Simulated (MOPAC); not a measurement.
# Geometry relaxation of PH₂

System: PH₂, multiplicity 2, SMILES [PH2].
Method: PM6, unrestricted (MOPAC 23.2.5).

The atoms were displaced at random from an optimised geometry.

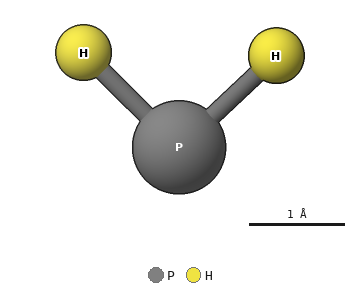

Fig. 1: The starting structure (ball-and-stick view, seen on its broad side). Bond lengths as drawn: H–P 1.42 to 1.43 Å.

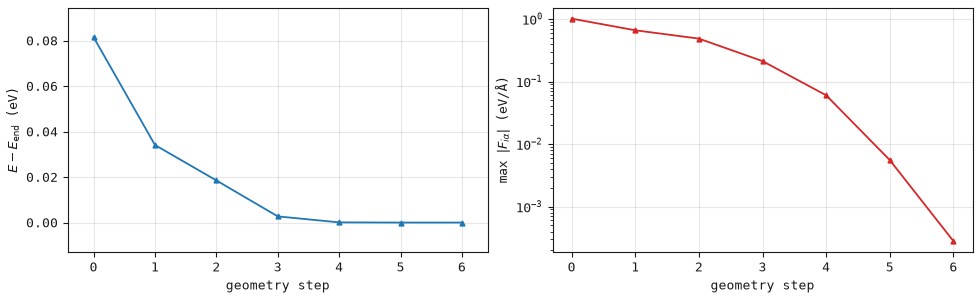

Fig. 2: Progress of the relaxation, step by step (steps are counted from 0).

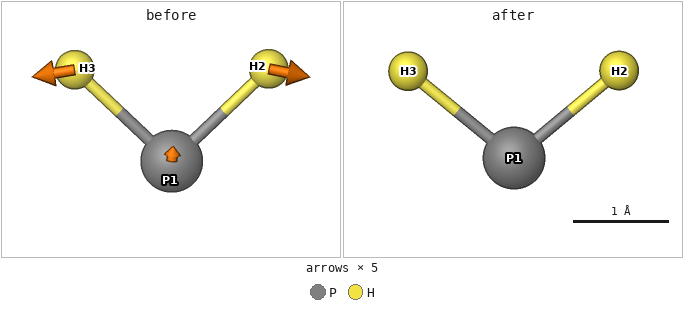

Fig. 3: Before (left) and after (right) the relaxation, at one scale (ball-and-stick view, seen at a tilt). The orange arrows give the displacements, magnified 5 times. The energy falls by 0.082 eV in 6 geometry steps. The largest force component goes from 1 to 0.00028 eV/Å. H3 moves most after the best rigid fit: 0.093 Å. By element the largest moves are H 0.093 Å, P 0.034 Å. Among the contacts that change: P1–H3 1.416 → 1.454 Å, P1–H2 1.426 → 1.454 Å. Among the angles that change: H2–P1–H3 91.8° → 99.6°. (Atoms are counted from 1 in the order of the input.)

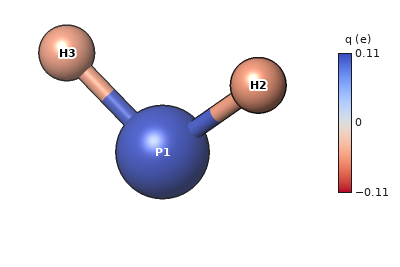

Fig. 4: Mulliken charges, as the colour of each atom (ball-and-stick view, seen at a tilt; atoms are numbered from 1 in the order of the input). By element: P +0.10 and H −0.05 e.

The input that produced these results follows, with the program's output.

## The input (h2p.mop)
```
pm6 ef doublet precise uhf mullik gnorm=0.02 cycles=300 disp aux(precision=9) threads=1


P 0.526454 1 -0.307944 1 0.254487 1
H 0.109587 1 1.052531 1 0.166013 1
H -0.630973 1 -0.753194 1 -0.429486 1
```

Command:
```bash
mopac h2p.mop
```

## The program's output
```
MOPAC v23.2.5
PM6 CALCULATION RESULTS

 *  PM6        - The PM6 Hamiltonian to be used
 *  DOUBLET    - SPIN STATE DEFINED AS A DOUBLET
 *  UHF        - UNRESTRICTED HARTREE-FOCK CALCULATION
 *  PRECISE    - TIGHTER CRITERIA TO BE USED
 *  EF         - USE EF ROUTINE FOR MINIMUM SEARCH
 *  THREADS=1  - MULTI-THREADING NOT USED
 *  CYCLES=    - DO A MAXIMUM OF 300 STEPS
 *  GNORM      - EXIT WHEN GRADIENT NORM DROPS BELOW 0.020
 *  AUX        - OUTPUT AUXILIARY INFORMATION
 *  DISP       - PRINT DISPERSION AND HYDROGEN BOND ENERGIES
 *  MULLIK     - THE MULLIKEN ANALYSIS TO BE PERFORMED
pm6 ef doublet precise uhf mullik gnorm=0.02 cycles=300 disp aux(precision=9) threads=1

   ATOM   CHEMICAL          X               Y               Z
  NUMBER   SYMBOL      (ANGSTROMS)     (ANGSTROMS)     (ANGSTROMS)

     1       P          0.52645400  *  -0.30794400  *   0.25448700  *
     2       H          0.10958700  *   1.05253100  *   0.16601300  *
     3       H         -0.63097300  *  -0.75319400  *  -0.42948600  *

          CARTESIAN COORDINATES

    NO.       ATOM           X           Y           Z

     1         P          0.5265     -0.3079      0.2545
     2         H          0.1096      1.0525      0.1660
     3         H         -0.6310     -0.7532     -0.4295

           Empirical Formula: H2 P  =     3 atoms

      MOLECULAR POINT GROUP   :   C2v

 DOUBLET STATE CALCULATION

          UHF CALCULATION, NO. OF ALPHA ELECTRONS =    4
                           NO. OF BETA  ELECTRONS =    3

          Geometry optimization using EF

          DIAGONAL MATRIX USED AS START HESSIAN

 CYCLE:     1 TIME:   0.008 TIME LEFT:  2.00D  GRAD.:    42.504 HEAT:  35.21540
 CYCLE:     2 TIME:   0.000 TIME LEFT:  2.00D  GRAD.:    27.570 HEAT:  34.12189
 CYCLE:     3 TIME:   0.000 TIME LEFT:  2.00D  GRAD.:    16.470 HEAT:  33.76269
 CYCLE:     4 TIME:   0.000 TIME LEFT:  2.00D  GRAD.:     6.511 HEAT:  33.39815
 CYCLE:     5 TIME:   0.000 TIME LEFT:  2.00D  GRAD.:     1.853 HEAT:  33.33727
 CYCLE:     6 TIME:   0.008 TIME LEFT:  2.00D  GRAD.:     0.220 HEAT:  33.33551
 CYCLE:     7 TIME:   0.000 TIME LEFT:  2.00D  GRAD.:     0.011 HEAT:  33.33549

     GRADIENT =  0.01144 IS LESS THAN CUTOFF =  0.02000

 -------------------------------------------------------------------------------
 pm6 ef doublet precise uhf mullik gnorm=0.02 cycles=300 disp aux(precision=9) threads=1

     GEOMETRY OPTIMISED USING EIGENVECTOR FOLLOWING (EF).
     SCF FIELD WAS ACHIEVED

                              PM6 CALCULATION

          FINAL HEAT OF FORMATION =         33.33549 KCAL/MOL =     139.47570 KJ/MOL

          TOTAL ENERGY            =      -3885.97958 KCAL/MOL = ELECTRONIC ENERGY + CORE-CORE REPULSION
          ENERGY OF ATOMS         =       3919.31508 KCAL/MOL
                              SUM =         33.33549 KCAL/MOL
          DISPERSION ENERGY       =          0.00000 KCAL/MOL
                              SUM =         33.33549 KCAL/MOL = FINAL HEAT OF FORMATION

          TOTAL ENERGY            =       -168.51202 EV
          ELECTRONIC ENERGY       =       -258.83991 EV
          CORE-CORE REPULSION     =         90.32788 EV
          COSMO AREA              =         60.70 SQUARE ANGSTROMS
          COSMO VOLUME            =         43.35 CUBIC ANGSTROMS

          GRADIENT NORM           =          0.01144          =       0.00661 PER ATOM
          IONIZATION POTENTIAL    =          9.316918 EV
          ALPHA SOMO LUMO (EV)    =         -9.317  4.006
          BETA  SOMO LUMO (EV)    =        -10.321 -0.601
          NO. OF ALPHA ELECTRONS  =          4
          NO. OF BETA  ELECTRONS  =          3
          MOLECULAR WEIGHT        =         32.9896         POINT GROUP:  C2v

          MOLECULAR DIMENSIONS (Angstroms)

            Atom       Atom       Distance
            H     3    H     2     2.22120
            P     1    H     3     0.93789
            P     1    H     2     0.00000

          SCF CALCULATIONS        =          8

          WALL-CLOCK TIME         =      0.016 SECONDS
          COMPUTATION TIME        =      0.020 SECONDS

   ATOM   CHEMICAL          X               Y               Z
  NUMBER   SYMBOL      (ANGSTROMS)     (ANGSTROMS)     (ANGSTROMS)

     1       P          0.51601802  *  -0.30081752  *   0.24947643  *
     2       H          0.17374320  *   1.11132691  *   0.20746701  *
     3       H         -0.63727678  *  -0.85149595  *  -0.44316366  *

                             CARTESIAN COORDINATES

   1    P        0.516018018    -0.300817516     0.249476433
   2    H        0.173743199     1.111326910     0.207467010
   3    H       -0.637276778    -0.851495953    -0.443163664

           Empirical Formula: H2 P  =     3 atoms

      MOLECULAR POINT GROUP   :   C2v

          ALPHA EIGENVALUES
 -20.50388 -14.27593 -10.82672  -9.31692   4.00568   4.22556 137.20128 137.28248
 137.33438 137.78143 138.26746

           BETA EIGENVALUES
 -20.01955 -14.13873 -10.32130  -0.60058   4.16729   4.44823 137.92460 138.10745
 138.22936 138.40737 138.42579

              NET ATOMIC CHARGES AND DIPOLE CONTRIBUTIONS

  ATOM NO.   TYPE          CHARGE      No. of ELECS.   s-Pop       p-Pop       d-Pop
    1          P          -0.041637        5.0416     1.75460     3.28060     0.00644
    2          H           0.020818        0.9792     0.97918
    3          H           0.020819        0.9792     0.97918
 DIPOLE           X         Y         Z       TOTAL
 POINT-CHG.    -0.150     0.086    -0.073     0.188
 HYBRID        -1.347     0.776    -0.662     1.690
 SUM           -1.497     0.862    -0.735     1.878

          ATOMIC ORBITAL ELECTRON POPULATIONS

     Atom    s        px        py        pz      x^2-y^2     xz        z^2       yz        xy
    1  P   1.75460   1.18725   1.04912   1.04423   0.00248   0.00140   0.00085   0.00030   0.00140
    2  H   0.97918
    3  H   0.97918

                    (SZ)    =    0.500000
                    (S**2)  =    0.752070

          ATOMIC ORBITAL SPIN POPULATIONS

    Atom   Total    s     px     py     pz   x^2-y^2  xz     z^2    yz     xy
         Atomic
    1  P  1.0621  0.010  0.247  0.038  0.767 -0.000 -0.000 -0.000 -0.000 -0.000
    2  H -0.0310 -0.031
    3  H -0.0310 -0.031

           MULLIKEN POPULATION ANALYSIS

        MULLIKEN POPULATIONS AND CHARGES

      NO.  ATOM   POPULATION      CHARGE
        1    P     4.895599      0.104401
        2    H     1.052201     -0.052201
        3    H     1.052200     -0.052200

          Chemical-Potential Equalization

          Energy                    =                  NaN   kcal/mol
          Pot(1)                    =                  NaN   eV
          Dipole correction(1)      =                  NaN   au

 *                    *
 * JOB ENDED NORMALLY *
 *                    *

 TOTAL JOB TIME:             0.02 SECONDS

 == MOPAC DONE ==
```

## Trajectory as extended XYZ (Å, eV, eV/Å), 7 frames, from step=0 to step=6
```
3
Properties=species:S:1:pos:R:3:forces:R:3 step=0 energy=1.52708
P     0.5265   -0.3079    0.2545    0.6939  -0.1737   0.3643
H     0.1096    1.0525    0.1660    0.1325   1.0119   0.1781
H    -0.6310   -0.7532   -0.4295   -0.8264  -0.8381  -0.5424
3
Properties=species:S:1:pos:R:3:forces:R:3 step=1 energy=1.47967
P     0.5306   -0.3107    0.2565   -0.6587   0.6439  -0.2961
H     0.1144    1.1024    0.1738    0.4173  -0.3766   0.1909
H    -0.6588   -0.7875   -0.4484    0.2413  -0.2673   0.1052
3
Properties=species:S:1:pos:R:3:forces:R:3 step=2 energy=1.46409
P     0.5274   -0.3066    0.2551   -0.4849   0.1612  -0.2504
H     0.1297    1.0937    0.1814    0.2394   0.0293   0.1350
H    -0.6562   -0.8016   -0.4484    0.2454  -0.1906   0.1154
3
Properties=species:S:1:pos:R:3:forces:R:3 step=3 energy=1.44828
P     0.5194   -0.3019    0.2512   -0.0702  -0.1226  -0.0514
H     0.1600    1.0991    0.1986    0.0336   0.2119   0.0405
H    -0.6423   -0.8334   -0.4441    0.0366  -0.0893   0.0109
3
Properties=species:S:1:pos:R:3:forces:R:3 step=4 energy=1.44564
P     0.5162   -0.3007    0.2496    0.0101  -0.0506   0.0003
H     0.1730    1.1090    0.2068   -0.0077   0.0602   0.0020
H    -0.6375   -0.8500   -0.4431   -0.0024  -0.0096  -0.0023
3
Properties=species:S:1:pos:R:3:forces:R:3 step=5 energy=1.44556
P     0.5160   -0.3008    0.2495    0.0043  -0.0053   0.0018
H     0.1739    1.1112    0.2075   -0.0020   0.0055  -0.0005
H    -0.6372   -0.8516   -0.4431   -0.0023  -0.0003  -0.0013
3
Properties=species:S:1:pos:R:3:forces:R:3 step=6 energy=1.44556
P     0.5160   -0.3008    0.2495    0.0003  -0.0003   0.0001
H     0.1737    1.1113    0.2075   -0.0002   0.0002  -0.0001
H    -0.6373   -0.8515   -0.4432   -0.0001   0.0001   0.0000
```

## Key numbers

```csv
quantity,value
outcome,converged
total energy,−6.192703 hartree
dispersion energy,0.000000 hartree
heat of formation,33.34 kcal/mol
basis functions,11
largest force,0.000 eV/Å
⟨S²⟩,0.752
dipole moment,1.88 D
hardware,"1 thread of Arm Neoverse N1, 98 GiB of memory available, shared host"
peak memory,0.071 GiB
```

## Remarks

MOPAC's energies along a path are heats of formation.
